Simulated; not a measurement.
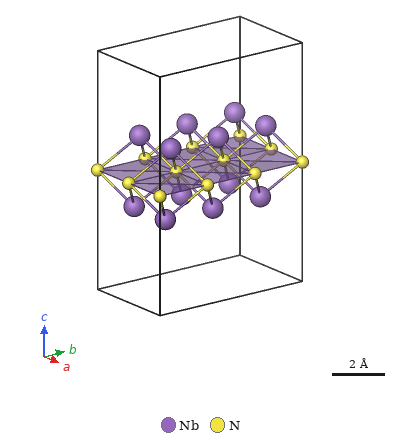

*The starting structure (polyhedral view of the 2 × 3 repeat of the cell, with the vacuum cut short, seen slightly off an axis; polyhedra are completed across the faces of the cell).*

**Run report: Nb2N, geometry relaxation (part 1 of 2)**

- system: Nb2N (slab, 3 atoms in the cell)
- method: DFT PBE+D3(BJ), scalar-relativistic, plane waves, PAW, no spin polarisation

## The input
```yaml
crystal:
  lattice:
    - [3.10412, 0.0, 0.0]
    - [-1.55206, 2.6882467764, 0.0]
    - [0.0, 0.0, 30.0]
  atoms:
    - { symbol: Nb, position: [0.3333333333, 0.6666666667, 0.5417231929] }
    - { symbol: Nb, position: [0.6666666667, 0.3333333333, 0.4582768071] }
    - { symbol: "N", position: [0.0, 0.0, 0.5] }
  periodic: [true, true, false]
basis:
  ecutwfc: 420
kpoints:
  mp_grid: { grid: [9, 9, 1] }
hamiltonian:
  xc: pbe
  dispersion: d3bj
scf:
  occupations: { method: gaussian, width: 0.1 }
output:
  forces: true
  stress: true
  eigenvalues: true
relax:
  adjacent_minimum: "off"
  f_tol: 0.05
  max_steps: 80
  cell: { stress_2d_tol: 0.02 }
```

Run on 1 thread of Intel Xeon @ 2.50GHz (Skylake/Cascade Lake), 32 GiB of memory available, shared host.

Launched with:
```bash
dft run input.yaml --threads 1 --pin off --max-ram 3072MiB --backend cpu --events-out ev --progress --plain --runs-dir out
```

## The program's output
```
Engine: dft, x86_64-unknown-linux-gnu
Pseudopotentials: kind: paw
Pseudopotential: Nb, paw, valence charge 13, recommended cutoff 420 eV (normal), Nb.paw
Pseudopotential: N, paw, valence charge 5, recommended cutoff 420 eV (normal), N.paw
Functional definition: PBE
  parameter kappa = 0.804
  parameter beta = 0.06672455060314922
  exchange = pbe_x(kappa = kappa, mu = beta*pi^2/3)
  correlation = pbe_c(beta = beta)
Crystal: 3 atoms, lattice volume = 250.339 Å³
Basis set: ecut = 420 eV, 4853 PW (Γ), exchange–correlation on 48×48×432 points (8 copies of the dense FFT grid, shifted against one another)
Bands: 20, of which v1, the nominal top of the filled ones, is band 16 counted from 1 (15 counted from 0)
Symmetry: 12 space group operations
Space group: P-3m1 (ITA 164), of the structure as read, at distance tolerance 6.3e-5 Å
k-points: 12 of 81
Non-local potential: Nb, projectors of the file, l = 0: 3, l = 1: 2, l = 2: 2, l = 3: 1
Non-local potential: N, projectors of the file, l = 0: 2, l = 1: 2, l = 2: 1
PAW form: soft (Blöchl's): semilocal exchange-correlation on the pseudo side does not see the compensation charge
PAW one-centre angular grid: Nb, 590 points (default); XC on 64 Gauss nodes
PAW one-centre angular grid: N, 110 points (default); XC on 64 Gauss nodes
Initial density: superposition of atomic densities (neutral atoms: chi_scale 0, normalization atom), corrected by the library's trained network
Initial wavefunctions: pseudopotential atomic-orbital guess
Functional: x = pbe(κ = 0.804, μ = 0.2195149727645171), c = pbe(β = 0.06672455060314922)
SCF iter   1: F=—  HF=-9489.008063 eV  |F-HF|=—  |Δ(HF+E_count)|=         —  Δρ=4.64e-3  dr2=4.82e-2  ethr=1.77e-3  ⟨swp⟩=11.5  Hψ=1870  notcnv=0
preconditioner: auto → LDOS  [metal: Δε(μ)=0.087 eV  Ē_g=6.636 eV  σ=0.100 eV  W_gap=0.40  n_scr=18 (ndim 8)  ℏωp=9.1 eV  f_vac=0.753  D(μ)=3.70/eV (n_scr^D=14)  β→1.0]
SCF iter   2: F=—  HF=-9489.004283 eV  |F-HF|=—  |Δ(HF+E_count)|=   3.78e-3  Δρ=1.46e-3  dr2=5.02e-3  ethr=1.55e-4  ⟨swp⟩=3.4  Hψ=630  notcnv=0  defer=1
SCF iter   3: F=—  HF=-9489.004195 eV  |F-HF|=—  |Δ(HF+E_count)|=   8.75e-5  Δρ=5.54e-4  dr2=1.14e-3  ethr=1.62e-5  ⟨swp⟩=3.2  Hψ=506  notcnv=0  defer=1
SCF iter   4: F=—  HF=-9489.004104 eV  |F-HF|=—  |Δ(HF+E_count)|=   9.15e-5  Δρ=2.34e-4  dr2=1.40e-4  ethr=3.67e-6  ⟨swp⟩=3.3  Hψ=497  notcnv=0  defer=1
SCF iter   5: F=—  HF=-9489.004086 eV  |F-HF|=—  |Δ(HF+E_count)|=   1.74e-5  Δρ=6.67e-5  dr2=3.34e-5  ethr=4.50e-7  ⟨swp⟩=3.4  Hψ=486  notcnv=0  defer=1
SCF iter   6: F=—  HF=-9489.004228 eV  |F-HF|=—  |Δ(HF+E_count)|=   1.42e-4  Δρ=1.73e-5  dr2=1.48e-6  ethr=1.08e-7  ⟨swp⟩=3.2  Hψ=472  notcnv=0  defer=1
SCF iter   7: F=—  HF=-9489.004229 eV  |F-HF|=—  |Δ(HF+E_count)|=   2.58e-7  Δρ=6.47e-6  dr2=2.94e-7  ethr=4.77e-9  ⟨swp⟩=4.0  Hψ=517  notcnv=0  defer=1
SCF iter   8: F=-9489.004229 eV  HF=-9489.004229 eV  |F-HF|=3.28e-8  |Δ(HF+E_count)|=   1.31e-7  Δρ=1.93e-6  dr2=7.02e-9  ethr=3.23e-10  ⟨swp⟩=12.3  Hψ=1508  notcnv=0
SCF 1 converged in 8 iterations: F = -9489.004229 eV  dr2 = 7.02e-9
  greatest PAW one-centre occupation: 0.998 electrons in one spin orbital (limit 2), on the Nb atom at site 1 (counted from 0), in its partial waves of l = 0
relax step   1: F+E_penalty+E_count = -9489.00422890 eV  Δ(F+E_penalty+E_count) = +0.000e0 eV  max|allowed force component| = 1.762e0 eV/Å  Δτ_max = 0.0000 Å  P = -5.889 N/m  Ω = 250.339 Å³  fix = [c, alpha, beta]  reactions: c -0.000 N/m  (8 SCF iters, dr2 threshold 1.00e-7 eV, accepted)
Crystal: 3 atoms, lattice volume = 250.799 Å³
Initial density: handed on by an earlier stage of this run
Initial wavefunctions: those handed on with the density
iter 1 solved again at ethr=1.61e-3 eV; its pass at ethr=3.10e-3 eV (dr2=4.98e-1 eV) is discarded
SCF iter   1: F=—  HF=-9489.266798 eV  |F-HF|=—  |Δ(HF+E_count)|=         —  Δρ=9.57e-3  dr2=5.00e-1  ethr=1.61e-3  ⟨swp⟩=1.7  Hψ=2100  notcnv=0
preconditioner: auto → LDOS  [insulator: Δε(μ)=0.194 eV  Ē_g=7.250 eV  σ=0.100 eV  W_gap=0.75  n_scr=18 (ndim 8)  ℏωp=9.1 eV  f_vac=0.762  D(μ)=1.42/eV (n_scr^D=8)  ε∞_Penn≈2.6  β→1.0]
SCF iter   2: F=—  HF=-9489.238509 eV  |F-HF|=—  |Δ(HF+E_count)|=   2.83e-2  Δρ=6.56e-3  dr2=2.47e-1  ethr=1.61e-3  ⟨swp⟩=3.8  Hψ=508  notcnv=0
SCF iter   3: F=—  HF=-9489.199197 eV  |F-HF|=—  |Δ(HF+E_count)|=   3.93e-2  Δρ=1.36e-3  dr2=1.01e-2  ethr=7.98e-4  ⟨swp⟩=2.8  Hψ=525  notcnv=0  defer=3
SCF iter   4: F=—  HF=-9489.199475 eV  |F-HF|=—  |Δ(HF+E_count)|=   2.78e-4  Δρ=3.79e-4  dr2=4.53e-4  ethr=3.26e-5  ⟨swp⟩=3.4  Hψ=479  notcnv=0  defer=3
SCF iter   5: F=—  HF=-9489.199601 eV  |F-HF|=—  |Δ(HF+E_count)|=   1.26e-4  Δρ=8.45e-5  dr2=1.42e-5  ethr=1.46e-6  ⟨swp⟩=3.1  Hψ=499  notcnv=0  defer=3
SCF iter   6: F=—  HF=-9489.199750 eV  |F-HF|=—  |Δ(HF+E_count)|=   1.49e-4  Δρ=2.05e-5  dr2=1.29e-6  ethr=4.57e-8  ⟨swp⟩=4.2  Hψ=578  notcnv=0  defer=3
iter 7 did not close the SCF: its close was put off until two iterations running show no level that it waits for move by more than its bar (scf_convergence_deferred on its scf_iter line)
SCF iter   7: F=-9489.199750 eV  HF=-9489.199750 eV  |F-HF|=7.69e-8  |Δ(HF+E_count)|=   2.24e-7  Δρ=8.21e-6  dr2=1.77e-7  ethr=9.68e-10  ⟨swp⟩=16.2  Hψ=1769  notcnv=0
iter 8 did not close the SCF: its close was put off until two iterations running show no level that it waits for move by more than its bar (scf_convergence_deferred on its scf_iter line)
SCF iter   8: F=-9489.199750 eV  HF=-9489.199750 eV  |F-HF|=8.55e-9  |Δ(HF+E_count)|=   1.36e-7  Δρ=1.87e-6  dr2=2.52e-8  ethr=5.71e-10  ⟨swp⟩=4.9  Hψ=1149  notcnv=0
SCF iter   9: F=-9489.199750 eV  HF=-9489.199750 eV  |F-HF|=4.12e-9  |Δ(HF+E_count)|=   1.61e-8  Δρ=6.92e-7  dr2=4.61e-9  ethr=8.14e-11  ⟨swp⟩=3.7  Hψ=923  notcnv=0
SCF 2 converged in 9 iterations: F = -9489.199750 eV  dr2 = 4.61e-9
relax step   2: F+E_penalty+E_count = -9489.19975034 eV  Δ(F+E_penalty+E_count) = -1.955e-1 eV  max|allowed force component| = 6.462e-1 eV/Å  Δτ_max = 0.1461 Å  P = +2.899 N/m  Ω = 250.799 Å³  energy of the carried Pulay correction = -1.097e-4 eV  fix = [c, alpha, beta]  reactions: c +0.000 N/m  (9 SCF iters, dr2 threshold 3.00e-7 eV, accepted)
Crystal: 3 atoms, lattice volume = 252.356 Å³
Basis set: ecut = 420 eV, 4901 PW (Γ), exchange–correlation on 48×48×432 points (8 copies of the dense FFT grid, shifted against one another)
iter 1 solved again at ethr=1.71e-4 eV; its pass at ethr=3.10e-3 eV (dr2=5.29e-2 eV) is discarded
SCF iter   1: F=—  HF=-9489.224519 eV  |F-HF|=—  |Δ(HF+E_count)|=         —  Δρ=2.80e-3  dr2=5.07e-2  ethr=1.71e-4  ⟨swp⟩=2.3  Hψ=1904  notcnv=0
preconditioner: auto → LDOS  [metal: Δε(μ)=0.030 eV  Ē_g=6.907 eV  σ=0.100 eV  W_gap=0.16  n_scr=18 (ndim 8)  ℏωp=9.1 eV  f_vac=0.757  D(μ)=2.50/eV (n_scr^D=12)  β→1.0]
SCF iter   2: F=—  HF=-9489.220024 eV  |F-HF|=—  |Δ(HF+E_count)|=   4.49e-3  Δρ=2.02e-3  dr2=1.74e-2  ethr=1.64e-4  ⟨swp⟩=2.0  Hψ=381  notcnv=0
SCF iter   3: F=—  HF=-9489.217850 eV  |F-HF|=—  |Δ(HF+E_count)|=   2.17e-3  Δρ=3.94e-4  dr2=6.94e-4  ethr=5.61e-5  ⟨swp⟩=2.7  Hψ=408  notcnv=0
SCF iter   4: F=—  HF=-9489.217904 eV  |F-HF|=—  |Δ(HF+E_count)|=   5.39e-5  Δρ=1.16e-4  dr2=7.13e-5  ethr=2.24e-6  ⟨swp⟩=2.9  Hψ=561  notcnv=0
SCF iter   5: F=—  HF=-9489.218044 eV  |F-HF|=—  |Δ(HF+E_count)|=   1.40e-4  Δρ=5.36e-5  dr2=7.35e-6  ethr=2.30e-7  ⟨swp⟩=3.3  Hψ=518  notcnv=0
SCF iter   6: F=—  HF=-9489.218044 eV  |F-HF|=—  |Δ(HF+E_count)|=   3.97e-7  Δρ=1.45e-5  dr2=3.87e-7  ethr=2.37e-8  ⟨swp⟩=3.7  Hψ=559  notcnv=0
SCF iter   7: F=-9489.218044 eV  HF=-9489.218044 eV  |F-HF|=2.72e-8  |Δ(HF+E_count)|=   3.91e-7  Δρ=8.11e-6  dr2=1.18e-7  ethr=9.68e-10  ⟨swp⟩=14.1  Hψ=1685  notcnv=0
SCF 3 converged in 7 iterations: F = -9489.218044 eV  dr2 = 1.18e-7
relax step   3: F+E_penalty+E_count = -9489.21804438 eV  Δ(F+E_penalty+E_count) = -1.829e-2 eV  max|allowed force component| = 1.512e-1 eV/Å  Δτ_max = 0.0327 Å  P = -0.398 N/m  Ω = 252.356 Å³  energy of the carried Pulay correction = -4.793e-4 eV  fix = [c, alpha, beta]  reactions: c -0.000 N/m  (7 SCF iters, dr2 threshold 3.00e-7 eV, accepted)
Crystal: 3 atoms, lattice volume = 252.760 Å³
Basis set: ecut = 420 eV, 4925 PW (Γ), exchange–correlation on 48×48×432 points (8 copies of the dense FFT grid, shifted against one another)
iter 1 solved again at ethr=8.50e-6 eV; its pass at ethr=3.10e-3 eV (dr2=2.63e-3 eV) is discarded
SCF iter   1: F=—  HF=-9489.219512 eV  |F-HF|=—  |Δ(HF+E_count)|=         —  Δρ=6.39e-4  dr2=2.61e-3  ethr=8.50e-6  ⟨swp⟩=3.3  Hψ=1824  notcnv=0
preconditioner: auto → LDOS  [metal: Δε(μ)=0.078 eV  Ē_g=6.978 eV  σ=0.100 eV  W_gap=0.39  n_scr=18 (ndim 8)  ℏωp=9.0 eV  f_vac=0.758  D(μ)=2.12/eV (n_scr^D=10)  β→1.0]
SCF iter   2: F=—  HF=-9489.219168 eV  |F-HF|=—  |Δ(HF+E_count)|=   3.44e-4  Δρ=2.53e-4  dr2=5.13e-4  ethr=8.42e-6  ⟨swp⟩=2.7  Hψ=375  notcnv=0
SCF iter   3: F=—  HF=-9489.219164 eV  |F-HF|=—  |Δ(HF+E_count)|=   4.19e-6  Δρ=7.70e-5  dr2=4.97e-5  ethr=1.66e-6  ⟨swp⟩=2.9  Hψ=399  notcnv=0
SCF iter   4: F=—  HF=-9489.219313 eV  |F-HF|=—  |Δ(HF+E_count)|=   1.49e-4  Δρ=1.89e-5  dr2=1.94e-6  ethr=1.60e-7  ⟨swp⟩=3.7  Hψ=476  notcnv=0
SCF iter   5: F=-9489.219313 eV  HF=-9489.219313 eV  |F-HF|=1.09e-7  |Δ(HF+E_count)|=   4.49e-7  Δρ=1.02e-5  dr2=2.18e-7  ethr=9.68e-10  ⟨swp⟩=13.8  Hψ=1704  notcnv=0
SCF 4 converged in 5 iterations: F = -9489.219313 eV  dr2 = 2.18e-7
relax step   4: F+E_penalty+E_count = -9489.21931317 eV  Δ(F+E_penalty+E_count) = -1.269e-3 eV  max|allowed force component| = 2.376e-2 eV/Å  Δτ_max = 0.0087 Å  P = -0.043 N/m  Ω = 252.760 Å³  energy of the carried Pulay correction = -5.748e-4 eV  fix = [c, alpha, beta]  reactions: c -0.000 N/m  (5 SCF iters, dr2 threshold 3.00e-7 eV, accepted)
Crystal: 3 atoms, lattice volume = 252.884 Å³
iter 1 solved again at ethr=2.97e-7 eV; its pass at ethr=3.10e-3 eV (dr2=9.22e-5 eV) is discarded
SCF iter   1: F=—  HF=-9489.219179 eV  |F-HF|=—  |Δ(HF+E_count)|=         —  Δρ=1.27e-4  dr2=9.17e-5  ethr=2.97e-7  ⟨swp⟩=3.7  Hψ=1834  notcnv=0
preconditioner: auto → LDOS  [metal: Δε(μ)=0.077 eV  Ē_g=6.976 eV  σ=0.100 eV  W_gap=0.38  n_scr=18 (ndim 8)  ℏωp=9.0 eV  f_vac=0.758  D(μ)=2.11/eV (n_scr^D=10)  β→1.0]
SCF iter   2: F=—  HF=-9489.219182 eV  |F-HF|=—  |Δ(HF+E_count)|=   2.53e-6  Δρ=4.54e-5  dr2=1.55e-5  ethr=2.96e-7  ⟨swp⟩=2.7  Hψ=377  notcnv=0
SCF iter   3: F=—  HF=-9489.219182 eV  |F-HF|=—  |Δ(HF+E_count)|=   1.18e-7  Δρ=1.62e-5  dr2=2.09e-6  ethr=4.99e-8  ⟨swp⟩=3.4  Hψ=449  notcnv=0
SCF iter   4: F=—  HF=-9489.219319 eV  |F-HF|=—  |Δ(HF+E_count)|=   1.37e-4  Δρ=3.69e-6  dr2=9.32e-8  ethr=6.75e-9  ⟨swp⟩=3.5  Hψ=472  notcnv=0
SCF iter   5: F=-9489.219319 eV  HF=-9489.219319 eV  |F-HF|=1.36e-8  |Δ(HF+E_count)|=   5.38e-8  Δρ=8.74e-7  dr2=2.07e-9  ethr=9.39e-12  ⟨swp⟩=9.8  Hψ=1821  notcnv=0
SCF 5 converged in 5 iterations: F = -9489.219319 eV  dr2 = 2.07e-9
relax step   5: F+E_penalty+E_count = -9489.21931861 eV  Δ(F+E_penalty+E_count) = -5.440e-6 eV  max|allowed force component| = 1.217e-3 eV/Å  Δτ_max = 0.0018 Å  P = +0.002 N/m  Ω = 252.884 Å³  energy of the carried Pulay correction = -6.041e-4 eV  fix = [c, alpha, beta]  reactions: c +0.000 N/m  (5 SCF iters, dr2 threshold 2.91e-9 eV, accepted)
Initial wavefunctions: pseudopotential atomic-orbital guess (no wavefunctions were taken with the density)
iter 1 solved again at ethr=7.78e-8 eV; its pass at ethr=3.10e-3 eV (dr2=2.41e-5 eV) is discarded
SCF iter   1: F=—  HF=-9489.219850 eV  |F-HF|=—  |Δ(HF+E_count)|=         —  Δρ=2.07e-5  dr2=1.50e-7  ethr=7.78e-8  ⟨swp⟩=7.5  Hψ=3296  notcnv=0
preconditioner: auto → LDOS  [metal: Δε(μ)=0.075 eV  Ē_g=6.975 eV  σ=0.100 eV  W_gap=0.37  n_scr=18 (ndim 8)  ℏωp=9.0 eV  f_vac=0.758  D(μ)=2.12/eV (n_scr^D=10)  β→1.0]
SCF iter   2: F=—  HF=-9489.219951 eV  |F-HF|=—  |Δ(HF+E_count)|=   1.02e-4  Δρ=7.87e-6  dr2=1.38e-7  ethr=4.85e-10  ⟨swp⟩=4.5  Hψ=650  notcnv=0
SCF iter   3: F=—  HF=-9489.219950 eV  |F-HF|=—  |Δ(HF+E_count)|=   1.21e-6  Δρ=1.85e-6  dr2=6.14e-9  ethr=4.44e-10  ⟨swp⟩=2.8  Hψ=359  notcnv=0
SCF iter   4: F=—  HF=-9489.219951 eV  |F-HF|=—  |Δ(HF+E_count)|=   1.12e-6  Δρ=2.21e-7  dr2=5.37e-11  ethr=1.98e-11  ⟨swp⟩=3.8  Hψ=513  notcnv=0
SCF iter   5: F=—  HF=-9489.219951 eV  |F-HF|=—  |Δ(HF+E_count)|=   7.99e-8  Δρ=4.92e-8  dr2=1.06e-11  ethr=1.00e-12  ⟨swp⟩=3.4  Hψ=532  notcnv=0
SCF iter   6: F=-9489.219951 eV  HF=-9489.219951 eV  |F-HF|=4.29e-10  |Δ(HF+E_count)|=   3.86e-9  Δρ=1.84e-8  dr2=1.61e-12  ethr=1.00e-12  ⟨swp⟩=14.2  Hψ=1830  notcnv=0
SCF 6 converged in 6 iterations: F = -9489.219951 eV  dr2 = 1.61e-12
relax step   6: F+E_penalty+E_count = -9489.21995141 eV  Δ(F+E_penalty+E_count) = -6.328e-4 eV  max|allowed force component| = 1.197e-3 eV/Å  Δτ_max = 0.0000 Å  P = +0.015 N/m  Ω = 252.884 Å³  fix = [c, alpha, beta]  reactions: c +0.000 N/m  stress off target by 1.51e-2 N/m on what of the cell is left free  SCF on the basis re-selected at this cell (its energy is not comparable with the rows above)  (6 SCF iters)
```

The PBE+D3(BJ) cell relaxation behind this (3 atoms in its input) took 35 s of wall time on one thread of Intel Xeon Platinum 8259CL (Skylake/Cascade Lake). The machine was shared, and the program was a development build.
